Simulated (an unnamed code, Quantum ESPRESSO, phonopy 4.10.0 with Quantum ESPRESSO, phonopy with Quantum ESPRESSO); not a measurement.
# NaBeI3 (Pm-3m): converging finite-displacement phonons

Aim: how the phonons of NaBeI3 (Pm-3m) from displaced cells move with one setting.

Method: DFT PBE, scalar-relativistic, plane waves, JTH PAW pseudopotentials (first level), in Quantum ESPRESSO 7.5.

The structure was built from a prototype and need not be the compound's stable phase.

## (1) Set-up

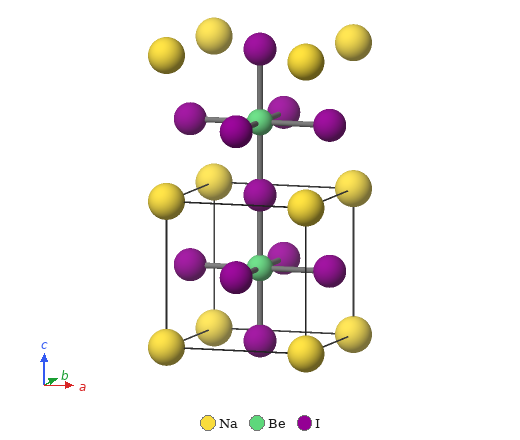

Start, viewed slightly off an axis; sodium yellow, beryllium green, iodine purple. 1×1×2 cells are drawn. Some periodic images of atoms are drawn too.

As a file:

```cif
data_structure
_symmetry_space_group_name_H-M 'Pm-3m'
_symmetry_Int_Tables_number 221
_cell_length_a 5.1940
_cell_length_b 5.1940
_cell_length_c 5.1940
_cell_angle_alpha 90.000
_cell_angle_beta 90.000
_cell_angle_gamma 90.000
_cell_volume 140.12
loop_
_atom_site_label
_atom_site_type_symbol
_atom_site_symmetry_multiplicity
_atom_site_Wyckoff_symbol
_atom_site_fract_x
_atom_site_fract_y
_atom_site_fract_z
_atom_site_occupancy
Na1 Na 1 a 0.00000 0.00000 0.00000 1
Be1 Be 1 b 0.50000 0.50000 0.50000 1
I1 I 3 c 0.50000 0.50000 0.00000 1
```

## (2) A probe with smearing

A cheap run with smearing and empty bands tells whether the crystal has a gap, which sets the smearing width and the k meshes later on.

This step: DFT PBE, scalar-relativistic, plane waves, PAW; PAW set soft_1 (unnamed code).

Contents of input.yaml:

```yaml
crystal:
  lattice:
    - [5.194, 0.0, 0.0]
    - [0.0, 5.194, 0.0]
    - [0.0, 0.0, 5.194]
  atoms:
    - { symbol: Na, position: [0.0, 0.0, 0.0] }
    - { symbol: Be, position: [0.5, 0.5, 0.5] }
    - { symbol: I, position: [0.5, 0.5, 0.0] }
    - { symbol: I, position: [0.5, 0.0, 0.5] }
    - { symbol: I, position: [0.0, 0.5, 0.5] }
kpoints:
  mp_grid: { grid: [4, 4, 4] }
hamiltonian:
  xc: pbe
  pseudopotentials: { kind: paw, paw: { folder: soft_1 } }
scf:
  occupations: { method: gaussian, width: 0.1 }
output:
  forces: true
  stress: true
  eigenvalues: true
```

The run is started by

```bash
> dft run input.yaml --threads 4 --pin off --max-ram 9216MiB --backend cpu --events-out ev --progress --plain --runs-dir out
```

Numbers of over 12 decimals in the logs are rounded to 6 here.

The program printed:

```text
Engine: dft, aarch64-unknown-linux-gnu
Pseudopotentials: kind: paw
Pseudopotential: Na, paw, valence charge 9, recommended cutoff 420 eV (normal), soft_1/Na.paw
Pseudopotential: Be, paw, valence charge 2, recommended cutoff 420 eV (normal), soft_1/Be.paw
Pseudopotential: I, paw, valence charge 17, recommended cutoff 420 eV (normal), soft_1/I.paw
Functional definition: PBE
  parameter kappa = 0.804
  parameter beta = 0.066725
  exchange = pbe_x(kappa = kappa, mu = beta*pi^2/3)
  correlation = pbe_c(beta = beta)
Crystal: 5 atoms, lattice volume = 140.122 Å³
Basis set: ecut = 420 eV, 2777 PW (Γ), exchange–correlation on 72×72×72 points (8 copies of the dense FFT grid, shifted against one another)
Bands: 38, of which v1, the nominal top of the filled ones, is band 31 counted from 1 (30 counted from 0)
Symmetry: 48 space group operations
Space group: Pm-3m (ITA 221), of the structure as read, at distance tolerance 5.2e-5 Å
[...]
--- Forces (eV/Å), atoms counted from 1 ---
  atom   1  Na    -0.00000000    -0.00000000    -0.00000000
  atom   2  Be     0.00000000    -0.00000000    -0.00000000
  atom   3  I      0.00000000    -0.00000000     0.00000000
  atom   4  I      0.00000000    -0.00000000     0.00000000
  atom   5  I      0.00000000     0.00000000    -0.00000000
  max |Σ_I F_I| component: 5.33e-29 eV/Å
--- Stress (GPa, compression-positive) ---
        5.144387       0.000000       0.000000
        0.000000       5.144387       0.000000
        0.000000       0.000000       5.144387
  P = ⅓ Tr σ = 5.1444 GPa (51.444 kbar)
--- Band table (eV; the first three rows and the last of 10) ---
  k-point 0: bands = [... 27 lower, 5.5190, 6.0154, 6.0154, 6.0154, 6.4320, 9.6063, 11.8834, 11.8834, ... 2 higher]
  k-point 1: bands = [... 27 lower, 5.1305, 5.2449, 5.8691, 5.8691, 7.3879, 10.6230, 11.9789, 12.1151, ... 2 higher]
  k-point 2: bands = [... 27 lower, 4.6323, 5.0063, 5.8566, 5.8566, 9.5752, 9.5990, 11.6363, 12.4604, ... 2 higher]
  k-point 9: bands = [... 27 lower, 6.0333, 7.0232, 7.0232, 7.0232, 8.7603, 9.6530, 9.6530, 9.6530, ... 2 higher]
[key lines of the parts left out:]
SCF converged after 8 iterations
Free energy (F): -24120.084647 eV
Fermi energy:    7.104496 eV
```

Wall time 1.4 s (4 threads of Arm Neoverse V2, shared host); peak memory 0.41 GiB; 3.6 s of CPU time.

Worked out from the results:

```yaml
pressure: 5.144 GPa
volume_per_atom: 28.02 Å³
gap_on_the_k_mesh: 0 eV
```

No gap opens on this mesh, so smearing is kept; the start stands at 5.1 GPa.

## (3) The level's own cell, Quantum ESPRESSO PBE

A level has its own equilibrium cell, which is sought here. Plane waves with JTH PAW potentials: the basis doesn't move with the atoms and converges with the cutoff.

This step: DFT PBE, scalar-relativistic, plane waves, JTH PAW pseudopotentials (Quantum ESPRESSO 7.5).

Contents of relax.py:

```python
import os
import numpy as np
from ase.io import read, write
from ase.calculators.espresso import Espresso, EspressoProfile
from ase.constraints import FixSymmetry
from ase.optimize import BFGS
from ase.filters import FrechetCellFilter

def calculator(label):
    return Espresso(profile=EspressoProfile(command='mpirun -n 4 pw.x -nk 4', pseudo_dir=os.path.abspath('pseudo')), directory=label,
                    pseudopotentials={'Na': 'Na.upf', 'Be': 'Be.upf', 'I': 'I.upf'}, kpts=(8, 8, 8),
                    input_data=dict(ecutwfc=68.0, ecutrho=340.0, occupations='smearing', smearing='fd', degauss=0.00735, conv_thr=1e-10,
                                    mixing_beta=0.7, electron_maxstep=200, tprnfor=True, tstress=True, disk_io='none'))

atoms = read('POSCAR')
atoms.set_constraint(FixSymmetry(atoms, symprec=1e-3))
atoms.calc = calculator('relax')
opt = BFGS(FrechetCellFilter(atoms), trajectory='relax.traj')
if not opt.run(fmax=0.002, steps=80):
    raise RuntimeError('relaxation not converged')
print('cell', atoms.cell.cellpar().round(4), 'volume per atom', round(atoms.get_volume() / len(atoms), 4))
```

Contents of POSCAR:

```
Na Be I 
 1.0000000000000000
     5.1940000000000000    0.0000000000000000    0.0000000000000000
     0.0000000000000000    5.1940000000000000    0.0000000000000000
     0.0000000000000000    0.0000000000000000    5.1940000000000000
 Na  Be  I  
   1   1   3
Direct
  0.0000000000000000  0.0000000000000000  0.0000000000000000
  0.5000000000000000  0.5000000000000000  0.5000000000000000
  0.5000000000000000  0.5000000000000000  0.0000000000000000
  0.5000000000000000  0.0000000000000000  0.5000000000000000
  0.0000000000000000  0.5000000000000000  0.5000000000000000
```

The run is started by

```bash
> python relax.py
```

The program printed:

```text
[clock times left out]
Step          Energy          fmax
BFGS:    0   -17356.356258        0.903279
BFGS:    1   -17356.390169        0.849077
BFGS:    2   -17356.669528        0.116860
BFGS:    3   -17356.675680        0.018120
BFGS:    4   -17356.675860        0.000658
cell [ 5.461  5.461  5.461 90.    90.    90.   ] volume per atom 32.573
```

The steps of the relaxation:

| step | energy less that of the first step (eV) | volume (Å³) |
| --- | --- | --- |
| 1 | 0.0000 | 140.12 |
| 2 | -0.0339 | 141.21 |
| 3 | -0.3133 | 159.21 |
| 4 | -0.3194 | 162.29 |
| 5 | -0.3196 | 162.86 |

| conventional cell, symmetrised | before | after | change |
| --- | --- | --- | --- |
| a (Å) | 5.194 | 5.461 | +5.1 % |
| b (Å) | 5.194 | 5.461 | +5.1 % |
| c (Å) | 5.194 | 5.461 | +5.1 % |
| volume (Å³/atom) | 28.02 | 32.57 | +16.2 % |

The relaxed structure:

```xyz
5
Lattice="5.4610 0.0000 0.0000 0.0000 5.4610 0.0000 0.0000 0.0000 5.4610" Properties=species:S:1:pos:R:3 pbc="T T T"
Na    0.0000    0.0000    0.0000
Be    2.7305    2.7305    2.7305
I     2.7305    2.7305    0.0000
I     2.7305    0.0000    2.7305
I     0.0000    2.7305    2.7305
```

Numbers from this step:

```yaml
volume_per_atom: 32.57 Å³
```

The cutoff is raised for this step, since the stress converges more slowly than the forces and a low one would shrink the cell.

## (4) Displaced cells, shift 0.02 Å

At the zone centre all cells move alike, so single atoms of the unit cell are moved, by 0.02 Å along the few directions that symmetry leaves unlike.

Contents of forces.py:

```python
import os
import numpy as np
from ase.io import read, write
from ase.calculators.espresso import Espresso, EspressoProfile
from glob import glob

def calculator(label):
    return Espresso(profile=EspressoProfile(command='mpirun -n 4 pw.x -nk 4', pseudo_dir=os.path.abspath('pseudo')), directory=label,
                    pseudopotentials={'Na': 'Na.upf', 'Be': 'Be.upf', 'I': 'I.upf'}, kpts=(8, 8, 8),
                    input_data=dict(ecutwfc=50.0, ecutrho=250.0, occupations='smearing', smearing='fd', degauss=0.00735, conv_thr=1e-10,
                                    mixing_beta=0.7, electron_maxstep=200, tprnfor=True, tstress=False, disk_io='none'))

forces = []
for name in sorted(glob('POSCAR-*')):
    atoms = read(name, format='vasp')
    atoms.calc = calculator(name.replace('POSCAR', 'disp'))
    forces.append(atoms.get_forces())
    print(name, 'energy', round(atoms.get_potential_energy(), 6), 'eV  largest force', round(float(abs(forces[-1]).max()), 5), 'eV/A', flush=True)
np.save('forces.npy', np.array(forces))
```

Contents of POSCAR:

```
Na Be I 
 1.0000000000000000
     5.4610457000000023    0.0000000000000000    0.0000000000000000
     0.0000000000000000    5.4610457000000023    0.0000000000000000
     0.0000000000000000    0.0000000000000000    5.4610457000000023
 Na  Be  I  
   1   1   3
Direct
  0.0000000000000000  0.0000000000000000  0.0000000000000000
  0.5000000000000000  0.5000000000000000  0.5000000000000000
  0.5000000000000000  0.5000000000000000  0.0000000000000000
  0.5000000000000000  0.0000000000000000  0.5000000000000000
  0.0000000000000000  0.5000000000000000  0.5000000000000000
```

Contents of displace.py:

```python
import phonopy
from phonopy.interface.calculator import read_crystal_structure, write_supercells_with_displacements

cell, info = read_crystal_structure('POSCAR', interface_mode='vasp')
ph = phonopy.Phonopy(cell, supercell_matrix=[1, 1, 1], primitive_matrix='P')
ph.generate_displacements(distance=0.02)
write_supercells_with_displacements('vasp', ph.supercell, ph.supercells_with_displacements)
ph.save('phonopy_disp.yaml')
print(len(ph.supercells_with_displacements), 'displaced supercells of', len(ph.supercell), 'atoms')
```

The run is started by

```bash
> python displace.py
> python forces.py
```

The program printed:

```text
POSCAR-001 energy -17356.618457 eV  largest force 0.00311 eV/A
POSCAR-002 energy -17356.619404 eV  largest force 0.07806 eV/A
POSCAR-003 energy -17356.618347 eV  largest force 0.02291 eV/A
```

The largest force components lie between 0.0031 and 0.078 eV/Å; forces this small want a tight SCF. The forces are taken at 50 Ry, well under the cutoff of the relaxation, so they carry a larger basis error.

## (5) Force constants by phonopy, shift 0.02 Å

Forces over shifts give the constants, symmetry fills in the rest, and the drift of the forces is removed so that the acoustic modes vanish at Γ.

Contents of phonons.py:

```python
import numpy as np
import phonopy

ph = phonopy.load('phonopy_disp.yaml', produce_fc=False, is_nac=False)
f = np.load('forces.npy')
ph.forces = f - f.mean(axis=1, keepdims=True)
ph.produce_force_constants()
ph.symmetrize_force_constants()
ph.run_qpoints([[0, 0, 0]])
print('THz', np.round(ph.qpoints.frequencies[0], 3))
ph.set_irreps([0, 0, 0], degeneracy_tolerance=0.05)
ph.show_irreps()
```

The run is started by

```bash
> python phonons.py
```

The program printed:

```text
THz [-9.983 -9.983 -9.983 -1.252 -1.252 -1.252 -0.    -0.    -0.     0.269
  0.269  0.269  2.433  2.433  2.433]

-------------------------------
  Irreducible representations
-------------------------------
q-point: [0. 0. 0.]
Point group: m-3m
Point group at q-point: m-3m

Original rotation matrices:

     1         2         3         4         5         6
 --------  --------  --------  --------  --------  --------
  1  0  0  -1  0  0   0 -1  0   0  1  0  -1  0  0   1  0  0
  0  1  0   0 -1  0   1  0  0  -1  0  0   0 -1  0   0  1  0
  0  0  1   0  0 -1   0  0  1   0  0 -1   0  0  1   0  0 -1

     7         8         9        10        11        12
 --------  --------  --------  --------  --------  --------
  0  1  0   0 -1  0   1  0  0  -1  0  0   0 -1  0   0  1  0
 -1  0  0   1  0  0   0 -1  0   0  1  0  -1  0  0   1  0  0
  0  0  1   0  0 -1   0  0 -1   0  0  1   0  0 -1   0  0  1

    13        14        15        16        17        18
 --------  --------  --------  --------  --------  --------
 -1  0  0   1  0  0   0  1  0   0 -1  0   0  0  1   0  0 -1
  0  1  0   0 -1  0   1  0  0  -1  0  0   1  0  0  -1  0  0
  0  0 -1   0  0  1   0  0 -1   0  0  1   0  1  0   0 -1  0

    19        20        21        22        23        24
 --------  --------  --------  --------  --------  --------
  0  0  1   0  0 -1   0  0  1   0  0 -1   0  0  1   0  0 -1
  0 -1  0   0  1  0  -1  0  0   1  0  0   0  1  0   0 -1  0
  1  0  0  -1  0  0   0 -1  0   0  1  0  -1  0  0   1  0  0

    25        26        27        28        29        30
 --------  --------  --------  --------  --------  --------
  0  0 -1   0  0  1   0  0 -1   0  0  1   0  0 -1   0  0  1
  1  0  0  -1  0  0   0 -1  0   0  1  0  -1  0  0   1  0  0
  0 -1  0   0  1  0  -1  0  0   1  0  0   0  1  0   0 -1  0

    31        32        33        34        35        36
 --------  --------  --------  --------  --------  --------
  0  0 -1   0  0  1   0  1  0   0 -1  0   1  0  0  -1  0  0
[...]
37        38        39        40        41        42
 --------  --------  --------  --------  --------  --------
[...]
43        44        45        46        47        48
 --------  --------  --------  --------  --------  --------
[...]
Transformation matrix:

 1.000  0.000  0.000
 0.000  1.000  0.000
 0.000  0.000  1.000

Rotation matrices after transformation matrix:

     E         i        C4        S4       C4^2       sgh
 --------  --------  --------  --------  --------  --------
[...]
C4        S4       C4^2       sgh       C2        sgd
 --------  --------  --------  --------  --------  --------
[...]
C4^2       sgh       C2        sgd       C3        S6
 --------  --------  --------  --------  --------  --------
[...]
C2        sgd       C3        S6        C4        S4
 --------  --------  --------  --------  --------  --------
[...]
C3        S6        C2        sgd       C3        S6
 --------  --------  --------  --------  --------  --------
[...]
C4        S4        C3        S6        C4        S4
 --------  --------  --------  --------  --------  --------
[...]
0  1  0   0 -1  0   0  0  1   0  0 -1   0  0  1   0  0 -1
  1  0  0  -1  0  0   1  0  0  -1  0  0   0 -1  0   0  1  0

    C3        S6        C2        sgd       C3        S6
 --------  --------  --------  --------  --------  --------
  0 -1  0   0  1  0  -1  0  0   1  0  0   0 -1  0   0  1  0
  0  0  1   0  0 -1   0  0  1   0  0 -1   0  0 -1   0  0  1
 -1  0  0   1  0  0   0  1  0   0 -1  0   1  0  0  -1  0  0

    C2        sgd       C3        S6        C4        S4
 --------  --------  --------  --------  --------  --------
 -1  0  0   1  0  0   0  1  0   0 -1  0   1  0  0  -1  0  0
  0  0 -1   0  0  1   0  0 -1   0  0  1   0  0 -1   0  0  1
  0 -1  0   0  1  0  -1  0  0   1  0  0   0  1  0   0 -1  0

Character table:

  1 (  -9.983): T1u
    ( 3,   0.0) ( 3, 180.0) ( 1,   0.0) ( 1, 180.0) ( 1, 180.0) ( 1,   0.0)
    ( 1,   0.0) ( 1, 180.0) ( 1, 180.0) ( 1,   0.0) ( 1, 180.0) ( 1,   0.0)
    ( 1, 180.0) ( 1,   0.0) ( 1, 180.0) ( 1,   0.0) ( 0,   0.0) ( 0,   0.0)
    ( 1, 180.0) ( 1,   0.0) ( 0,   0.0) ( 0,   0.0) ( 1,   0.0) ( 1, 180.0)
    ( 0,   0.0) ( 0,   0.0) ( 1, 180.0) ( 1,   0.0) ( 0,   0.0) ( 0,   0.0)
    ( 1,   0.0) ( 1, 180.0) ( 0,   0.0) ( 0,   0.0) ( 1,   0.0) ( 1, 180.0)
    ( 0,   0.0) ( 0,   0.0) ( 1, 180.0) ( 1,   0.0) ( 0,   0.0) ( 0,   0.0)
    ( 1, 180.0) ( 1,   0.0) ( 0,   0.0) ( 0,   0.0) ( 1,   0.0) ( 1, 180.0)

  4 (  -1.252): T1u
    ( 3,   0.0) ( 3, 180.0) ( 1,   0.0) ( 1, 180.0) ( 1, 180.0) ( 1,   0.0)
    ( 1,   0.0) ( 1, 180.0) ( 1, 180.0) ( 1,   0.0) ( 1, 180.0) ( 1,   0.0)
    ( 1, 180.0) ( 1,   0.0) ( 1, 180.0) ( 1,   0.0) ( 0,   0.0) ( 0,   0.0)
    ( 1, 180.0) ( 1,   0.0) ( 0,   0.0) ( 0,   0.0) ( 1,   0.0) ( 1, 180.0)
    ( 0,   0.0) ( 0,   0.0) ( 1, 180.0) ( 1,   0.0) ( 0,   0.0) ( 0,   0.0)
    ( 1,   0.0) ( 1, 180.0) ( 0,   0.0) ( 0,   0.0) ( 1,   0.0) ( 1, 180.0)
    ( 0,   0.0) ( 0,   0.0) ( 1, 180.0) ( 1,   0.0) ( 0,   0.0) ( 0,   0.0)
    ( 1, 180.0) ( 1,   0.0) ( 0,   0.0) ( 0,   0.0) ( 1,   0.0) ( 1, 180.0)

  7 (  -0.000): T1u
[...]
10 (   0.269): T2u
[...]
13 (   2.433): T1u
    ( 3,   0.0) ( 3, 180.0) ( 1,   0.0) ( 1, 180.0) ( 1, 180.0) ( 1,   0.0)
    ( 1,   0.0) ( 1, 180.0) ( 1, 180.0) ( 1,   0.0) ( 1, 180.0) ( 1,   0.0)
    ( 1, 180.0) ( 1,   0.0) ( 1, 180.0) ( 1,   0.0) ( 0,   0.0) ( 0,   0.0)
    ( 1, 180.0) ( 1,   0.0) ( 0,   0.0) ( 0,   0.0) ( 1,   0.0) ( 1, 180.0)
    ( 0,   0.0) ( 0,   0.0) ( 1, 180.0) ( 1,   0.0) ( 0,   0.0) ( 0,   0.0)
    ( 1,   0.0) ( 1, 180.0) ( 0,   0.0) ( 0,   0.0) ( 1,   0.0) ( 1, 180.0)
    ( 0,   0.0) ( 0,   0.0) ( 1, 180.0) ( 1,   0.0) ( 0,   0.0) ( 0,   0.0)
    ( 1, 180.0) ( 1,   0.0) ( 0,   0.0) ( 0,   0.0) ( 1,   0.0) ( 1, 180.0)
```

Numbers from this step:

| Property | Result |
| --- | --- |
| highest optical zone-centre mode (no LO-TO term) | 81.16 cm⁻¹ |
| lowest optical zone-centre mode | -333 cm⁻¹ |

No LO-TO term; unit eigenvectors of the mass-weighted matrix. The modes at Γ (shares of kinetic energy by element, %) (negative means imaginary):

| mode | frequency (cm⁻¹) | symmetry | Na % | Be % | I % |
| --- | --- | --- | --- | --- | --- |
| 1 | -333.0 | T1u | 0 | 97 | 3 |
| 2 | -333.0 | T1u | 0 | 97 | 3 |
| 3 | -333.0 | T1u | 0 | 97 | 3 |
| 4 | -41.8 | T1u | 94 | 0 | 6 |
| 5 | -41.8 | T1u | 94 | 0 | 6 |
| 6 | -41.8 | T1u | 94 | 0 | 6 |
| 7 | 0.0 | T1u | 6 | 2 | 92 |
| 8 | 0.0 | T1u | 6 | 2 | 92 |
| 9 | 0.0 | T1u | 6 | 2 | 92 |
| 10 | 9.0 | T2u | 0 | 0 | 100 |
| 11 | 9.0 | T2u | 0 | 0 | 100 |
| 12 | 9.0 | T2u | 0 | 0 | 100 |
| 13 | 81.2 | T1u | 1 | 0 | 99 |
| 14 | 81.2 | T1u | 1 | 0 | 99 |
| 15 | 81.2 | T1u | 1 | 0 | 99 |

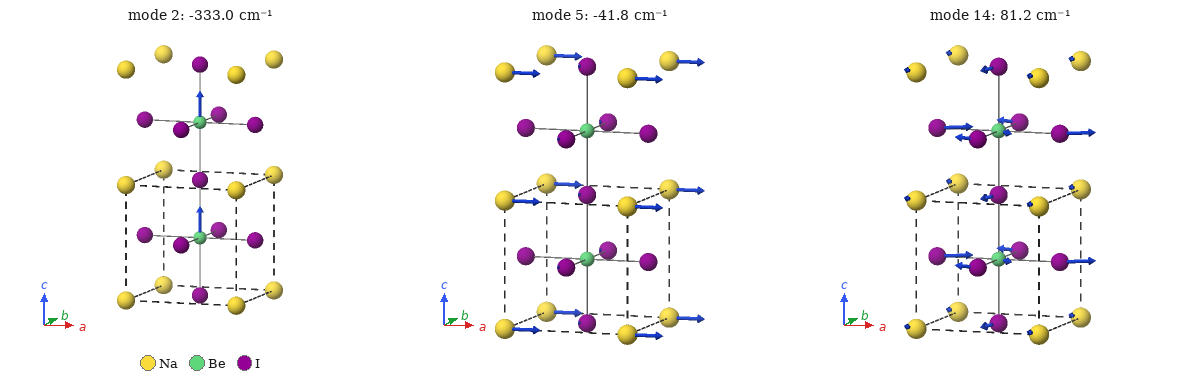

Displacement patterns of modes 2, 5 and 14 at Γ; arrows are exaggerated. 1×1×2 cells are drawn. Some periodic images of atoms are drawn too.

The lowest optical mode at Γ is imaginary, 333i cm⁻¹.

## (6) Forces on displaced atoms, shift 0.001 Å

A small shift can drown in the noise of the forces and a large one picks up anharmonic terms, so the shift is scanned.

forces.py is that of step 4.

POSCAR is that of step 4.

Changes to displace.py since step 4:

```diff
@@ -5,3 +5,3 @@
 ph = phonopy.Phonopy(cell, supercell_matrix=[1, 1, 1], primitive_matrix='P')
-ph.generate_displacements(distance=0.02)
+ph.generate_displacements(distance=0.001)
 write_supercells_with_displacements('vasp', ph.supercell, ph.supercells_with_displacements)
```

The run is started by

```bash
> python displace.py
> python forces.py
```

The program printed:

```text
POSCAR-001 energy -17356.618489 eV  largest force 0.00016 eV/A
POSCAR-002 energy -17356.618492 eV  largest force 0.00437 eV/A
POSCAR-003 energy -17356.618489 eV  largest force 0.00115 eV/A
```

The largest force components lie between 1.6e-4 and 0.0044 eV/Å; forces this small want a tight SCF.

## (7) Force constants by phonopy, shift 0.001 Å

phonons.py is that of step 5.

The run is started by

```bash
> python phonons.py
```

The program printed:

```text
THz [-10.493 -10.493 -10.493  -1.234  -1.234  -1.234  -0.     -0.      0.
   0.265   0.265   0.265   2.416   2.416   2.416]

-------------------------------
  Irreducible representations
-------------------------------
q-point: [0. 0. 0.]
Point group: m-3m
Point group at q-point: m-3m

Original rotation matrices:

     1         2         3         4         5         6
 --------  --------  --------  --------  --------  --------
  1  0  0  -1  0  0   0 -1  0   0  1  0  -1  0  0   1  0  0
  0  1  0   0 -1  0   1  0  0  -1  0  0   0 -1  0   0  1  0
  0  0  1   0  0 -1   0  0  1   0  0 -1   0  0  1   0  0 -1

     7         8         9        10        11        12
 --------  --------  --------  --------  --------  --------
[...]
13        14        15        16        17        18
 --------  --------  --------  --------  --------  --------
[...]
37        38        39        40        41        42
[...]
43        44        45        46        47        48
[...]
Transformation matrix:

 1.000  0.000  0.000
[...]
C2        sgd       C3        S6        C4        S4
[...]
C3        S6        C2        sgd       C3        S6
[...]
C4        S4        C3        S6        C4        S4
[...]
C3        S6        C2        sgd       C3        S6
 --------  --------  --------  --------  --------  --------
[...]
C2        sgd       C3        S6        C4        S4
 --------  --------  --------  --------  --------  --------
[...]
0  0 -1   0  0  1   0  0 -1   0  0  1   0  0 -1   0  0  1
  0 -1  0   0  1  0  -1  0  0   1  0  0   0  1  0   0 -1  0

Character table:

  1 ( -10.493): T1u
    ( 3,   0.0) ( 3, 180.0) ( 1,   0.0) ( 1, 180.0) ( 1, 180.0) ( 1,   0.0)
    ( 1,   0.0) ( 1, 180.0) ( 1, 180.0) ( 1,   0.0) ( 1, 180.0) ( 1,   0.0)
    ( 1, 180.0) ( 1,   0.0) ( 1, 180.0) ( 1,   0.0) ( 0,   0.0) ( 0,   0.0)
[...]
4 (  -1.234): T1u
[...]
7 (  -0.000): T1u
[...]
10 (   0.265): T2u
[...]
13 (   2.416): T1u
[...]
( 0,   0.0) ( 0,   0.0) ( 1, 180.0) ( 1,   0.0) ( 0,   0.0) ( 0,   0.0)
    ( 1, 180.0) ( 1,   0.0) ( 0,   0.0) ( 0,   0.0) ( 1,   0.0) ( 1, 180.0)
```

The highest optical mode goes from 81.2 cm⁻¹ in the first run to 80.6 cm⁻¹ in the same cell.

[end of part 1 of 3]

[Host names and launcher messages were left out of these logs when they were recorded.]

[Logs are printed without paths, hosts, clocks, repeated set-up lines and the standing remarks that a program may print on its own settings, such as how far it seeks lower states.]

[Hosts, paths, dates, database ids (printed as entryN), source tags and the programs' standing remarks are cut or masked in the printed files.]
